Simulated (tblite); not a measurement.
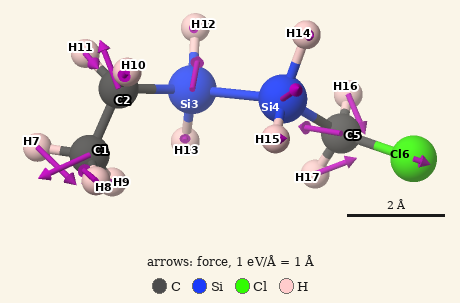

Starting geometry of C$_{3}$H$_{11}$ClSi$_{2}$ with the computed forces as purple arrows. The picture is a ball-and-stick view, seen face on.

Computed with tblite, GFN2-xTB geometry optimisation, gas phase. 

Q: Is this structure relaxed? If not, where do the atoms go?

A: It isn't relaxed: the largest force vector, on Si4, is 1.32 eV/Å. The final displacements have little in common with the starting forces (cosine between the two patterns 0.24). The energy falls by 66.2 kJ/mol in 134 geometry steps. The atom that moves furthest after the best rigid fit is H7 (1.08 Å). Largest moves by element: H 1.08 Å, Si 0.35 Å, C 0.32 Å, Cl 0.31 Å. Near-neighbour distances that change, for instance: Si3–Si4 2.228 → 2.321 Å, C2–Si3 1.861 → 1.907 Å, Si4–C5 1.877 → 1.915 Å, C5–Cl6 1.748 → 1.785 Å. Bond angles that change, for instance: Si4–C5–H16 104.6° → 112.7°, C5–Si4–H15 112.9° → 105.2°, C1–C2–Si3 106.7° → 113.1°. Among other motions, groups turn about C1–C2 by about 45°, C2–Si3 by about 30°. The run took 1.1 s on 1 thread of Arm Neoverse V1 (shared host).
